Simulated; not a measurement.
## Run report: GaH4ClO2, molecular dynamics (part 1 of 4)

The run: molecular dynamics of GaH4ClO2. Method and program: RKS revPBE/def2-SVP.

It belongs to a series of runs on one base structure; here: dynamics from the highest image of the converged band.

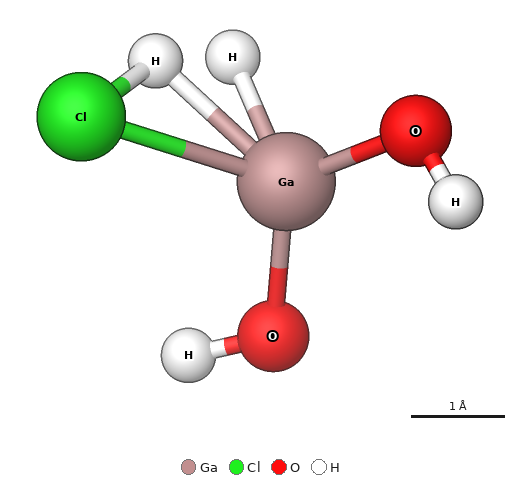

The structure as given in the input (ball-and-stick view, seen at a tilt). Sticks mark near contacts. Bond lengths as drawn: Cl–Ga 2.53 Å, Cl–H 1.56 Å, Ga–H 1.72 to 1.93 Å, Ga–O 1.80 to 1.81 Å and H–O 0.98 Å.

### The input
```yaml
crystal:
  periodic: [false, false, false]
  atoms:
    - { symbol: Ga, position_ang: [0.074659, 0.24229, -0.116248] }
    - { symbol: Cl, position_ang: [-0.085838, -0.019874, 2.39923] }
    - { symbol: O, position_ang: [1.747354, -0.057644, -0.719125] }
    - { symbol: H, position_ang: [1.779335, -0.892329, -1.224692] }
    - { symbol: O, position_ang: [-1.40033, -0.451148, -0.898882] }
    - { symbol: H, position_ang: [-2.172953, -0.425838, -0.303508] }
    - { symbol: H, position_ang: [0.018894, 1.822406, 0.561603] }
    - { symbol: H, position_ang: [-0.015822, 1.264738, 1.518621] }
basis:
  gaussian: { orbitals: def2-SVP }
hamiltonian:
  xc: revpbe
md:
  timestep: 0.5
  n_steps: 200
  ensemble: nve
  temperature: 100.0
  initial_velocities: maxwell_boltzmann
  seed: 5876
```

Command:
```bash
dft run input.yaml --threads 2 --pin off --max-ram 3072MiB --backend cpu --events-out ev --progress --plain --runs-dir out
```

### The program's output
```
Engine: dft, aarch64-unknown-linux-gnu
Functional definition: revPBE
  parameter kappa = 1.245
  parameter beta = 0.06672455060314922
  exchange = pbe_x(kappa = kappa, mu = beta*pi^2/3)
  correlation = pbe_c(beta = beta)
1068 factors; their error is unknown
mean field evaluation 1: about -69027.3392 eV, gradient 8.4e1 eV
mean field evaluation 2: about -68911.9258 eV, gradient 2.3e2 eV
mean field evaluation 4: about -69038.5082 eV, gradient 2.3e1 eV
mean field evaluation 8: about -69039.5750 eV, gradient 2.3e-1 eV
mean field evaluation 16: about -69039.5293 eV, gradient 1.7e-4 eV
mean field -69039.52930600 eV, -2537.1559053217 hartree, gradient 3.3e-5 eV, S^2 0.000000; 0 other end points of the search recorded, 0 dependent functions left out
the calculation of the forces begins
reference -69039.52935314 eV, -2537.1559070540 hartree; 34, 34 occupied and 64, 64 virtual orbitals, 1068 factors
md step     0: t =     0.00 fs  T =   100.0 K  F+E_penalty+E_count = -69039.52930600 eV  E_kin = 0.077556 eV  conserved = -69039.45175000 eV  (27 SCF iters)
these checks for a lower state are left out or cut short: starts, cluster_reference, orbital_swaps, neighbouring_geometries, increment
1068 factors; their error is unknown
mean field -69039.52844454 eV, -2537.1558736638 hartree, gradient 1.1e-5 eV, S^2 0.000000; 0 other end points of the search recorded, 0 dependent functions left out
the calculation of the forces begins
reference -69039.52849168 eV, -2537.1558753962 hartree; 34, 34 occupied and 64, 64 virtual orbitals, 1068 factors
md step     1: t =     0.50 fs  T =    98.9 K  F+E_penalty+E_count = -69039.52844454 eV  E_kin = 0.076712 eV  conserved = -69039.45173229 eV  (31 SCF iters)
[... from here on the SCF iterations and repeated set-up lines of each step are left out, up to the last step ...]
md step     2: t =     1.00 fs  T =    96.1 K  F+E_penalty+E_count = -69039.52618845 eV  E_kin = 0.074513 eV  conserved = -69039.45167525 eV  (31 SCF iters)
md step     3: t =     1.50 fs  T =    92.6 K  F+E_penalty+E_count = -69039.52344688 eV  E_kin = 0.071841 eV  conserved = -69039.45160603 eV  (31 SCF iters)
md step     4: t =     2.00 fs  T =    89.9 K  F+E_penalty+E_count = -69039.52131488 eV  E_kin = 0.069759 eV  conserved = -69039.45155620 eV  (31 SCF iters)
md step     5: t =     2.50 fs  T =    89.0 K  F+E_penalty+E_count = -69039.52058102 eV  E_kin = 0.069034 eV  conserved = -69039.45154735 eV  (31 SCF iters)
md step     6: t =     3.00 fs  T =    90.0 K  F+E_penalty+E_count = -69039.52139133 eV  E_kin = 0.069810 eV  conserved = -69039.45158125 eV  (31 SCF iters)
md step     7: t =     3.50 fs  T =    92.3 K  F+E_penalty+E_count = -69039.52321733 eV  E_kin = 0.071577 eV  conserved = -69039.45164034 eV  (31 SCF iters)
md step     8: t =     4.00 fs  T =    94.7 K  F+E_penalty+E_count = -69039.52512996 eV  E_kin = 0.073434 eV  conserved = -69039.45169606 eV  (31 SCF iters)
md step     9: t =     4.50 fs  T =    96.1 K  F+E_penalty+E_count = -69039.52624806 eV  E_kin = 0.074527 eV  conserved = -69039.45172099 eV  (31 SCF iters)
md step    10: t =     5.00 fs  T =    96.0 K  F+E_penalty+E_count = -69039.52616451 eV  E_kin = 0.074463 eV  conserved = -69039.45170139 eV  (31 SCF iters)
md step    11: t =     5.50 fs  T =    94.8 K  F+E_penalty+E_count = -69039.52516379 eV  E_kin = 0.073520 eV  conserved = -69039.45164361 eV  (31 SCF iters)
md step    12: t =     6.00 fs  T =    93.6 K  F+E_penalty+E_count = -69039.52412706 eV  E_kin = 0.072555 eV  conserved = -69039.45157174 eV  (31 SCF iters)
md step    13: t =     6.50 fs  T =    93.6 K  F+E_penalty+E_count = -69039.52415045 eV  E_kin = 0.072631 eV  conserved = -69039.45151950 eV  (30 SCF iters)
md step    14: t =     7.00 fs  T =    96.1 K  F+E_penalty+E_count = -69039.52603191 eV  E_kin = 0.074520 eV  conserved = -69039.45151223 eV  (30 SCF iters)
md step    15: t =     7.50 fs  T =   101.0 K  F+E_penalty+E_count = -69039.52988470 eV  E_kin = 0.078332 eV  conserved = -69039.45155300 eV  (30 SCF iters)
md step    16: t =     8.00 fs  T =   107.6 K  F+E_penalty+E_count = -69039.53508943 eV  E_kin = 0.083468 eV  conserved = -69039.45162100 eV  (30 SCF iters)
md step    17: t =     8.50 fs  T =   114.7 K  F+E_penalty+E_count = -69039.54061872 eV  E_kin = 0.088937 eV  conserved = -69039.45168149 eV  (28 SCF iters)
md step    18: t =     9.00 fs  T =   121.0 K  F+E_penalty+E_count = -69039.54556664 eV  E_kin = 0.093862 eV  conserved = -69039.45170500 eV  (29 SCF iters)
md step    19: t =     9.50 fs  T =   126.3 K  F+E_penalty+E_count = -69039.54960313 eV  E_kin = 0.097922 eV  conserved = -69039.45168079 eV  (29 SCF iters)
md step    20: t =    10.00 fs  T =   130.9 K  F+E_penalty+E_count = -69039.55313668 eV  E_kin = 0.101515 eV  conserved = -69039.45162141 eV  (29 SCF iters)
md step    21: t =    10.50 fs  T =   136.1 K  F+E_penalty+E_count = -69039.55712114 eV  E_kin = 0.105566 eV  conserved = -69039.45155525 eV  (29 SCF iters)
md step    22: t =    11.00 fs  T =   143.3 K  F+E_penalty+E_count = -69039.56261488 eV  E_kin = 0.111102 eV  conserved = -69039.45151243 eV  (29 SCF iters)
md step    23: t =    11.50 fs  T =   153.2 K  F+E_penalty+E_count = -69039.57030664 eV  E_kin = 0.118794 eV  conserved = -69039.45151226 eV  (29 SCF iters)
md step    24: t =    12.00 fs  T =   165.9 K  F+E_penalty+E_count = -69039.58022196 eV  E_kin = 0.128669 eV  conserved = -69039.45155314 eV  (29 SCF iters)
md step    25: t =    12.50 fs  T =   180.7 K  F+E_penalty+E_count = -69039.59174300 eV  E_kin = 0.140128 eV  conserved = -69039.45161510 eV  (29 SCF iters)
md step    26: t =    13.00 fs  T =   196.3 K  F+E_penalty+E_count = -69039.60391725 eV  E_kin = 0.152248 eV  conserved = -69039.45166913 eV  (28 SCF iters)
md step    27: t =    13.50 fs  T =   211.7 K  F+E_penalty+E_count = -69039.61591043 eV  E_kin = 0.164221 eV  conserved = -69039.45168984 eV  (28 SCF iters)
md step    28: t =    14.00 fs  T =   226.6 K  F+E_penalty+E_count = -69039.62740404 eV  E_kin = 0.175738 eV  conserved = -69039.45166616 eV  (28 SCF iters)
md step    29: t =    14.50 fs  T =   241.3 K  F+E_penalty+E_count = -69039.63876684 eV  E_kin = 0.187160 eV  conserved = -69039.45160721 eV  (28 SCF iters)
md step    30: t =    15.00 fs  T =   257.1 K  F+E_penalty+E_count = -69039.65091383 eV  E_kin = 0.199374 eV  conserved = -69039.45153942 eV  (28 SCF iters)
md step    31: t =    15.50 fs  T =   275.2 K  F+E_penalty+E_count = -69039.66489613 eV  E_kin = 0.213401 eV  conserved = -69039.45149548 eV  (28 SCF iters)
md step    32: t =    16.00 fs  T =   296.4 K  F+E_penalty+E_count = -69039.68139650 eV  E_kin = 0.229899 eV  conserved = -69039.45149791 eV  (28 SCF iters)
md step    33: t =    16.50 fs  T =   320.8 K  F+E_penalty+E_count = -69039.70038145 eV  E_kin = 0.248834 eV  conserved = -69039.45154744 eV  (28 SCF iters)
md step    34: t =    17.00 fs  T =   347.5 K  F+E_penalty+E_count = -69039.72109830 eV  E_kin = 0.269478 eV  conserved = -69039.45162055 eV  (27 SCF iters)
md step    35: t =    17.50 fs  T =   374.9 K  F+E_penalty+E_count = -69039.74243349 eV  E_kin = 0.290751 eV  conserved = -69039.45168296 eV  (29 SCF iters)
md step    36: t =    18.00 fs  T =   401.9 K  F+E_penalty+E_count = -69039.76344034 eV  E_kin = 0.311733 eV  conserved = -69039.45170687 eV  (28 SCF iters)
md step    37: t =    18.50 fs  T =   428.2 K  F+E_penalty+E_count = -69039.78376793 eV  E_kin = 0.332084 eV  conserved = -69039.45168417 eV  (28 SCF iters)
md step    38: t =    19.00 fs  T =   454.1 K  F+E_penalty+E_count = -69039.80378684 eV  E_kin = 0.352157 eV  conserved = -69039.45162958 eV  (29 SCF iters)
md step    39: t =    19.50 fs  T =   480.7 K  F+E_penalty+E_count = -69039.82436640 eV  E_kin = 0.372795 eV  conserved = -69039.45157177 eV  (29 SCF iters)
md step    40: t =    20.00 fs  T =   509.2 K  F+E_penalty+E_count = -69039.84642542 eV  E_kin = 0.394884 eV  conserved = -69039.45154110 eV  (29 SCF iters)
md step    41: t =    20.50 fs  T =   540.1 K  F+E_penalty+E_count = -69039.87046485 eV  E_kin = 0.418910 eV  conserved = -69039.45155459 eV  (28 SCF iters)
md step    42: t =    21.00 fs  T =   573.4 K  F+E_penalty+E_count = -69039.89629933 eV  E_kin = 0.444690 eV  conserved = -69039.45160945 eV  (29 SCF iters)
md step    43: t =    21.50 fs  T =   607.8 K  F+E_penalty+E_count = -69039.92309912 eV  E_kin = 0.471415 eV  conserved = -69039.45168461 eV  (29 SCF iters)
md step    44: t =    22.00 fs  T =   642.1 K  F+E_penalty+E_count = -69039.94971689 eV  E_kin = 0.497966 eV  conserved = -69039.45175045 eV  (29 SCF iters)
md step    45: t =    22.50 fs  T =   674.8 K  F+E_penalty+E_count = -69039.97515153 eV  E_kin = 0.523371 eV  conserved = -69039.45178101 eV  (29 SCF iters)
md step    46: t =    23.00 fs  T =   705.5 K  F+E_penalty+E_count = -69039.99895299 eV  E_kin = 0.547188 eV  conserved = -69039.45176480 eV  (29 SCF iters)
md step    47: t =    23.50 fs  T =   734.5 K  F+E_penalty+E_count = -69040.02139680 eV  E_kin = 0.569686 eV  conserved = -69039.45171065 eV  (29 SCF iters)
md step    48: t =    24.00 fs  T =   762.9 K  F+E_penalty+E_count = -69040.04333874 eV  E_kin = 0.591693 eV  conserved = -69039.45164549 eV  (29 SCF iters)
md step    49: t =    24.50 fs  T =   791.9 K  F+E_penalty+E_count = -69040.06579109 eV  E_kin = 0.614188 eV  conserved = -69039.45160338 eV  (29 SCF iters)
md step    50: t =    25.00 fs  T =   822.4 K  F+E_penalty+E_count = -69040.08940001 eV  E_kin = 0.637792 eV  conserved = -69039.45160769 eV  (29 SCF iters)
md step    51: t =    25.50 fs  T =   854.1 K  F+E_penalty+E_count = -69040.11408772 eV  E_kin = 0.662429 eV  conserved = -69039.45165848 eV  (29 SCF iters)
md step    52: t =    26.00 fs  T =   886.2 K  F+E_penalty+E_count = -69040.13905729 eV  E_kin = 0.687326 eV  conserved = -69039.45173099 eV  (29 SCF iters)
md step    53: t =    26.50 fs  T =   917.2 K  F+E_penalty+E_count = -69040.16317132 eV  E_kin = 0.711382 eV  conserved = -69039.45178927 eV  (29 SCF iters)
md step    54: t =    27.00 fs  T =   946.0 K  F+E_penalty+E_count = -69040.18550356 eV  E_kin = 0.733698 eV  conserved = -69039.45180543 eV  (30 SCF iters)
md step    55: t =    27.50 fs  T =   972.2 K  F+E_penalty+E_count = -69040.20577537 eV  E_kin = 0.754003 eV  conserved = -69039.45177235 eV  (30 SCF iters)
md step    56: t =    28.00 fs  T =   996.4 K  F+E_penalty+E_count = -69040.22446894 eV  E_kin = 0.772762 eV  conserved = -69039.45170657 eV  (30 SCF iters)
md step    57: t =    28.50 fs  T =  1019.8 K  F+E_penalty+E_count = -69040.24257695 eV  E_kin = 0.790938 eV  conserved = -69039.45163890 eV  (28 SCF iters)
md step    58: t =    29.00 fs  T =  1043.8 K  F+E_penalty+E_count = -69040.26112646 eV  E_kin = 0.809526 eV  conserved = -69039.45160020 eV  (29 SCF iters)
md step    59: t =    29.50 fs  T =  1069.0 K  F+E_penalty+E_count = -69040.28070479 eV  E_kin = 0.829098 eV  conserved = -69039.45160638 eV  (29 SCF iters)
md step    60: t =    30.00 fs  T =  1095.4 K  F+E_penalty+E_count = -69040.30120899 eV  E_kin = 0.849556 eV  conserved = -69039.45165249 eV  (31 SCF iters)
md step    61: t =    30.50 fs  T =  1122.0 K  F+E_penalty+E_count = -69040.32192118 eV  E_kin = 0.870206 eV  conserved = -69039.45171565 eV  (31 SCF iters)
md step    62: t =    31.00 fs  T =  1147.7 K  F+E_penalty+E_count = -69040.34186218 eV  E_kin = 0.890096 eV  conserved = -69039.45176647 eV  (30 SCF iters)
md step    63: t =    31.50 fs  T =  1171.4 K  F+E_penalty+E_count = -69040.36025031 eV  E_kin = 0.908469 eV  conserved = -69039.45178159 eV  (30 SCF iters)
md step    64: t =    32.00 fs  T =  1192.8 K  F+E_penalty+E_count = -69040.37686214 eV  E_kin = 0.925108 eV  conserved = -69039.45175391 eV  (30 SCF iters)
md step    65: t =    32.50 fs  T =  1212.6 K  F+E_penalty+E_count = -69040.39214078 eV  E_kin = 0.940446 eV  conserved = -69039.45169526 eV  (30 SCF iters)
md step    66: t =    33.00 fs  T =  1231.9 K  F+E_penalty+E_count = -69040.40700650 eV  E_kin = 0.955375 eV  conserved = -69039.45163152 eV  (30 SCF iters)
md step    67: t =    33.50 fs  T =  1251.8 K  F+E_penalty+E_count = -69040.42244737 eV  E_kin = 0.970855 eV  conserved = -69039.45159256 eV  (30 SCF iters)
md step    68: t =    34.00 fs  T =  1273.2 K  F+E_penalty+E_count = -69040.43906276 eV  E_kin = 0.987466 eV  conserved = -69039.45159658 eV  (30 SCF iters)
md step    69: t =    34.50 fs  T =  1296.0 K  F+E_penalty+E_count = -69040.45677989 eV  E_kin = 1.005138 eV  conserved = -69039.45164160 eV  (29 SCF iters)
md step    70: t =    35.00 fs  T =  1319.3 K  F+E_penalty+E_count = -69040.47488537 eV  E_kin = 1.023180 eV  conserved = -69039.45170584 eV  (29 SCF iters)
md step    71: t =    35.50 fs  T =  1341.7 K  F+E_penalty+E_count = -69040.49236185 eV  E_kin = 1.040603 eV  conserved = -69039.45175909 eV  (29 SCF iters)
md step    72: t =    36.00 fs  T =  1362.3 K  F+E_penalty+E_count = -69040.50835680 eV  E_kin = 1.056579 eV  conserved = -69039.45177761 eV  (29 SCF iters)
md step    73: t =    36.50 fs  T =  1380.7 K  F+E_penalty+E_count = -69040.52255039 eV  E_kin = 1.070795 eV  conserved = -69039.45175558 eV  (29 SCF iters)
md step    74: t =    37.00 fs  T =  1397.1 K  F+E_penalty+E_count = -69040.53525236 eV  E_kin = 1.083546 eV  conserved = -69039.45170621 eV  (29 SCF iters)
md step    75: t =    37.50 fs  T =  1412.6 K  F+E_penalty+E_count = -69040.54720371 eV  E_kin = 1.095549 eV  conserved = -69039.45165446 eV  (30 SCF iters)
md step    76: t =    38.00 fs  T =  1428.1 K  F+E_penalty+E_count = -69040.55919443 eV  E_kin = 1.107569 eV  conserved = -69039.45162522 eV  (29 SCF iters)
md step    77: t =    38.50 fs  T =  1444.2 K  F+E_penalty+E_count = -69040.57168142 eV  E_kin = 1.120049 eV  conserved = -69039.45163210 eV  (29 SCF iters)
md step    78: t =    39.00 fs  T =  1460.8 K  F+E_penalty+E_count = -69040.58457632 eV  E_kin = 1.132904 eV  conserved = -69039.45167269 eV  (29 SCF iters)
md step    79: t =    39.50 fs  T =  1477.1 K  F+E_penalty+E_count = -69040.59727968 eV  E_kin = 1.145549 eV  conserved = -69039.45173100 eV  (29 SCF iters)
md step    80: t =    40.00 fs  T =  1492.0 K  F+E_penalty+E_count = -69040.60892553 eV  E_kin = 1.157140 eV  conserved = -69039.45178513 eV  (29 SCF iters)
md step    81: t =    40.50 fs  T =  1504.6 K  F+E_penalty+E_count = -69040.61872235 eV  E_kin = 1.166907 eV  conserved = -69039.45181507 eV  (30 SCF iters)
md step    82: t =    41.00 fs  T =  1514.3 K  F+E_penalty+E_count = -69040.62626226 eV  E_kin = 1.174453 eV  conserved = -69039.45180944 eV  (30 SCF iters)
md step    83: t =    41.50 fs  T =  1521.4 K  F+E_penalty+E_count = -69040.63169022 eV  E_kin = 1.179919 eV  conserved = -69039.45177080 eV  (29 SCF iters)
md step    84: t =    42.00 fs  T =  1526.6 K  F+E_penalty+E_count = -69040.63565701 eV  E_kin = 1.183940 eV  conserved = -69039.45171653 eV  (29 SCF iters)
md step    85: t =    42.50 fs  T =  1531.0 K  F+E_penalty+E_count = -69040.63904174 eV  E_kin = 1.187368 eV  conserved = -69039.45167344 eV  (29 SCF iters)
md step    86: t =    43.00 fs  T =  1535.5 K  F+E_penalty+E_count = -69040.64253263 eV  E_kin = 1.190867 eV  conserved = -69039.45166556 eV  (29 SCF iters)
md step    87: t =    43.50 fs  T =  1540.3 K  F+E_penalty+E_count = -69040.64625901 eV  E_kin = 1.194558 eV  conserved = -69039.45170080 eV  (30 SCF iters)
md step    88: t =    44.00 fs  T =  1544.6 K  F+E_penalty+E_count = -69040.64967851 eV  E_kin = 1.197914 eV  conserved = -69039.45176419 eV  (30 SCF iters)
md step    89: t =    44.50 fs  T =  1547.2 K  F+E_penalty+E_count = -69040.65180419 eV  E_kin = 1.199978 eV  conserved = -69039.45182622 eV  (30 SCF iters)
md step    90: t =    45.00 fs  T =  1547.0 K  F+E_penalty+E_count = -69040.65165820 eV  E_kin = 1.199800 eV  conserved = -69039.45185816 eV  (30 SCF iters)
md step    91: t =    45.50 fs  T =  1543.2 K  F+E_penalty+E_count = -69040.64872004 eV  E_kin = 1.196874 eV  conserved = -69039.45184583 eV  (30 SCF iters)
md step    92: t =    46.00 fs  T =  1536.1 K  F+E_penalty+E_count = -69040.64315346 eV  E_kin = 1.191358 eV  conserved = -69039.45179565 eV  (30 SCF iters)
md step    93: t =    46.50 fs  T =  1526.6 K  F+E_penalty+E_count = -69040.63571553 eV  E_kin = 1.183985 eV  conserved = -69039.45173094 eV  (30 SCF iters)
md step    94: t =    47.00 fs  T =  1516.0 K  F+E_penalty+E_count = -69040.62740090 eV  E_kin = 1.175719 eV  conserved = -69039.45168150 eV  (30 SCF iters)
md step    95: t =    47.50 fs  T =  1505.1 K  F+E_penalty+E_count = -69040.61898492 eV  E_kin = 1.167315 eV  conserved = -69039.45167000 eV  (30 SCF iters)
md step    96: t =    48.00 fs  T =  1494.4 K  F+E_penalty+E_count = -69040.61067440 eV  E_kin = 1.158973 eV  conserved = -69039.45170152 eV  (29 SCF iters)
md step    97: t =    48.50 fs  T =  1483.1 K  F+E_penalty+E_count = -69040.60202810 eV  E_kin = 1.150267 eV  conserved = -69039.45176087 eV  (30 SCF iters)
md step    98: t =    49.00 fs  T =  1470.4 K  F+E_penalty+E_count = -69040.59218914 eV  E_kin = 1.140370 eV  conserved = -69039.45181881 eV  (28 SCF iters)
md step    99: t =    49.50 fs  T =  1455.1 K  F+E_penalty+E_count = -69040.58033188 eV  E_kin = 1.128486 eV  conserved = -69039.45184554 eV  (30 SCF iters)
md step   100: t =    50.00 fs  T =  1436.8 K  F+E_penalty+E_count = -69040.56612095 eV  E_kin = 1.114297 eV  conserved = -69039.45182352 eV  (29 SCF iters)
md step   101: t =    50.50 fs  T =  1416.0 K  F+E_penalty+E_count = -69040.54997156 eV  E_kin = 1.098214 eV  conserved = -69039.45175737 eV  (29 SCF iters)
md step   102: t =    51.00 fs  T =  1394.2 K  F+E_penalty+E_count = -69040.53296777 eV  E_kin = 1.081294 eV  conserved = -69039.45167353 eV  (29 SCF iters)
md step   103: t =    51.50 fs  T =  1373.0 K  F+E_penalty+E_count = -69040.51644679 eV  E_kin = 1.064838 eV  conserved = -69039.45160888 eV  (29 SCF iters)
md step   104: t =    52.00 fs  T =  1353.6 K  F+E_penalty+E_count = -69040.50142762 eV  E_kin = 1.049835 eV  conserved = -69039.45159219 eV  (30 SCF iters)
md step   105: t =    52.50 fs  T =  1336.5 K  F+E_penalty+E_count = -69040.48817065 eV  E_kin = 1.036543 eV  conserved = -69039.45162786 eV  (30 SCF iters)
md step   106: t =    53.00 fs  T =  1320.9 K  F+E_penalty+E_count = -69040.47611301 eV  E_kin = 1.024420 eV  conserved = -69039.45169261 eV  (29 SCF iters)
```

The revPBE/def2-SVP dynamics run behind this (8 atoms in its input) took 5.4 min on 2 threads of Arm Neoverse V2, with a peak memory of 0.13 GiB. The host was shared, so the time is rough. The program was a development build.
